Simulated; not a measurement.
Single-point calculation, with input and output: Li

System: Li (I4₁/amd, 2 atoms in the cell).
Method: DFT, PBE, all-electron PAW with datasets made for the crystal, scalar-relativistic, no spin polarisation.

It belongs to a series of runs on one base structure; here: volume scaled by 0.6, crystal datasets. Figures and captions count atoms from 1; the log counts them from 0 in places.

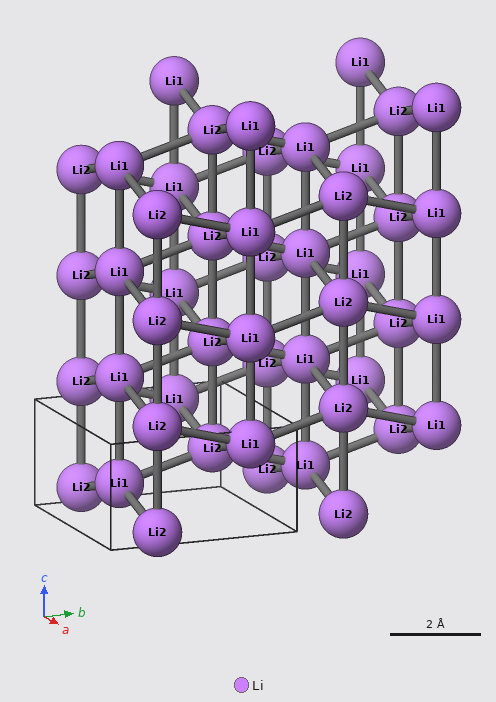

Fig. 1: The structure (ball-and-stick view of the cell 2 times as large as that of the calculation, set on its symmetry axes, repeated 1 × 2 × 4, seen slightly off an axis; atoms are numbered from 1 in the order of the input). An atom can appear more than once, as a periodic image.

### Results in brief

| quantity | value |
| --- | --- |
| outcome | converged |
| space group (tolerance 0.01 Å) | I4₁/amd (141) |
| electrons in bands (core shells apart) | 2 |
| free energy | −408.7003 eV |
| Fermi energy | 2.801 eV |
| pressure | 15.38 GPa |
| largest force (length of the vector) | under 0.001 eV/Å |
| hardware | 1 thread of Arm Neoverse V1, 112 GiB of memory available, shared host |
| wall time | 5.5 s |
| peak memory | 0.3 GiB |

The cell is under a pressure of 15.4 GPa at this level, so it is not at its equilibrium volume.

### Input
```yaml
crystal:
  lattice:
    - [-2.2393692888, 2.2393692888, 1.2158641163]
    - [2.2393692888, -2.2393692888, 1.2158641163]
    - [2.2393692888, 2.2393692888, -1.2158641163]
  atoms:
    - { symbol: Li, position: [-0.375, -0.125, -0.25] }
    - { symbol: Li, position: [0.375, 0.125, 0.25] }
kpoints:
  mp_grid: { grid: [15, 15, 15] }
scf:
  occupations: { method: fermi_dirac, width: 0.08 }
hamiltonian:
  xc: pbe
  pseudopotentials: { kind: all_electron, datasets: crystal }
output:
  forces: true
  stress: true
  eigenvalues: true
```

Run as:
```bash
dft run input.yaml --threads 1 --pin off --max-ram 2048MiB --backend cpu --events-out ev --progress --plain --runs-dir out
```

### Log
```
hamiltonian.pseudopotentials.datasets: crystal makes datasets for this crystal and solves the spheres of its atoms anew in each pass: cutoff 140.0 eV, the density's 700.0 eV; recipe 1bf2613649fc.33, for an error of 0.50 meV an atom under PBE, 1.0 meV for the cell; an energy difference from a run of another recipe may be off by several times the error for the cell, under r2SCAN by more, where some 0.1 meV an atom stays at smaller errors; Li in spheres of 1.159 Å, 1 of its electrons in bands, 2 on its site; only band paths and densities of states list, in semicore columns, the levels of the semicore shells that are solved separately: 1s of Li
Engine: dft, aarch64-unknown-linux-gnu
Pseudopotentials: kind: all_electron
Pseudopotential: Li, paw, valence charge 3, recommended cutoff 140 eV (normal), crystal/all_electron/pbe/scalar/gaussian/Li, Koelling and Harmon's equation, gaussian nucleus
Functional definition: PBE
  parameter kappa = 0.804
  parameter beta = 0.06672455060314922
  exchange = pbe_x(kappa = kappa, mu = beta*pi^2/3)
  correlation = pbe_c(beta = beta)
Crystal: 2 atoms, lattice volume = 24.389 Å³
Basis set: ecut = 140 eV, 95 PW (Γ), exchange–correlation on 30×30×30 points (8 copies of the dense FFT grid, shifted against one another)
Bands: 5, of which v1, the nominal top of the filled ones, is band 1 counted from 1 (0 counted from 0)
Symmetry: 16 space group operations
Space group: I41/amd (ITA 141), of the structure as read, at distance tolerance 2.9e-5 Å
k-points: 288 of 3375
Non-local potential: Li, projectors of the file, l = 0: 1, l = 1: 1
PAW form: soft (Blöchl's): semilocal exchange-correlation on the pseudo side does not see the compensation charge
PAW one-centre angular grid: Li, 110 points (default); XC on its mesh's 2063 points in the sphere
Initial density: superposition of atomic densities (neutral atoms: chi_scale 0, normalization atom)
Initial wavefunctions: pseudopotential atomic-orbital guess
Functional: x = pbe(κ = 0.804, μ = 0.2195149727645171), c = pbe(β = 0.06672455060314922)
iter 1 solved again at ethr=8.32e-4 eV; its pass at ethr=1.00e-1 eV (dr2=1.66e-2 eV) is discarded
SCF iter   1: F=—  HF=-408.795979 eV  |F-HF|=—  |Δ(HF+E_count)|=         —  Δρ=8.08e-3  dr2=1.72e-2  ethr=8.32e-4  ⟨swp⟩=3.4  Hψ=10914  notcnv=0
preconditioner: auto → none  [metal: Δε(μ)=0.005 eV  Ē_g=8.360 eV  σ=0.080 eV  W_gap=0.02  n_scr=0 (ndim 8)  ℏωp=10.6 eV  f_vac=0.000  D(μ)=0.91/eV (n_scr^D=4)]
SCF iter   2: F=—  HF=-408.702609 eV  |F-HF|=—  |Δ(HF+E_count)|=   9.34e-2  Δρ=4.79e-3  dr2=6.05e-3  ethr=8.32e-4  ⟨swp⟩=2.2  Hψ=2934  notcnv=0  defer=5
iter 3 solved again at ethr=6.17e-7 eV; its pass at ethr=3.03e-4 eV (dr2=1.23e-5 eV) is discarded
SCF iter   3: F=—  HF=-408.700470 eV  |F-HF|=—  |Δ(HF+E_count)|=   2.14e-3  Δρ=2.83e-4  dr2=1.42e-5  ethr=6.17e-7  ⟨swp⟩=2.1  Hψ=8125  notcnv=0  defer=2
SCF iter   4: F=—  HF=-408.700305 eV  |F-HF|=—  |Δ(HF+E_count)|=   1.65e-4  Δρ=1.07e-4  dr2=2.31e-6  ethr=6.17e-7  ⟨swp⟩=2.6  Hψ=2049  notcnv=0  defer=1
SCF iter   5: F=-408.700289 eV  HF=-408.700289 eV  |F-HF|=3.47e-9  |Δ(HF+E_count)|=   1.58e-5  Δρ=5.81e-6  dr2=8.97e-9  ethr=1.16e-7  ⟨swp⟩=2.5  Hψ=1985  notcnv=0  defer=1
SCF 1 converged in 5 iterations: F = -408.700290 eV  dr2 = 8.97e-9
  Residual-converged pass: ⟨swp⟩=2.8  Hψ=2099  notcnv=0  max |occ|·‖R‖ = 5.3e-6 eV (tolerance 5.3e-6 eV)  dr2=9.43e-9  dr2_onsite=1.52e-8  max |Δocc| = 1.9e-8
  greatest PAW one-centre occupation: 0.092 electrons in one spin orbital (limit 2), on the Li atom at site 1 (counted from 0), in its partial waves of l = 0
SCF converged after 5 iterations
Free energy (F): -408.700290 eV
Harris-Foulkes:  -408.700290 eV  (|F-HF|=3.47e-9)
Internal energy: -408.681533 eV  (E = F + TS)
E sigma→0 (E₀):  -408.690911 eV
Entropy (-TS):   -0.018757 eV (-9.379 meV/atom)
Past the cutoff: the bands carry plane waves up to 1.75 times it, of which those up to 1.5 times it add -0.000220 eV an atom, each by itself; the spheres take 0.000095 eV an atom off the energy for waves past 1.75 times it
By the cutoff:   a pressure is off by up to 0.007 GPa (1.2 times the spheres' own share and the shells' term, over an atom's volume, and 0.004 GPa: a bound that held against runs at twice the plane waves)
Past the cutoffs: a stress includes 0.0062 GPa for waves and charges beyond them, in addition to the slope of what the spheres take
In the spheres:  the bands' charges fall short by 1.3e-6 e at most (sound up to 1e-3), those of shells solved beside the bands by 5.9e-8 e (sound up to 5e-4)
Fermi energy:    2.800695 eV
--- Per-component energies (eV) ---
  E_band       = 2.524217
  E_kinetic    = 10.108705
  E_local      = -57.967584  (includes V_loc(G=0)·N_el)
  E_nonlocal   = 2.741449
  E_hartree    = 41.390738
  E_xc         = -13.447400
  E_vxc        = -17.621031  (∫ρ·V_xc dr)
  E_paw        = -802.393673  (= ΣΔE_a)
  E_vpaw       = -589.336927  (= ΣTr[D̂ρ^β])
  E_ewald      = -160.930896
  E_smearing   = -0.018757  (= −TS)
  E_closure    = 571.817129  (closes the sum)
  Σ components = -408.700290   (vs F -408.700290, Δ=-1.14e-13)
  The terms above E_closure are by the made datasets' own strengths, without shells solved beside the bands.
--- Forces (eV/Å), atoms counted from 1 ---
  atom   1  Li     0.00000000     0.00000000     0.00000000
  atom   2  Li    -0.00000000     0.00000000     0.00000000
  max |Σ_I F_I| component: 5.20e-18 eV/Å
--- Stress (GPa, compression-positive) ---
       15.258990       0.000000       0.000000
        0.000000      15.258990       0.000000
       -0.000000      -0.000000      15.619296
  P = ⅓ Tr σ = 15.3791 GPa (153.791 kbar)
  It holds what live shells' own plane waves past their cutoff add
--- Band table (eV; the first three rows and the last of 288) ---
  k-point 0: bands = ["-1.1703", "7.9206", "7.9206"]
  k-point 1: bands = ["-1.1314", "7.3639", "7.9858"]
  k-point 2: bands = ["-1.0141", "6.2975", "8.1813"]
  k-point 287: bands = ["1.7811", "1.8845", "7.2734"]
```
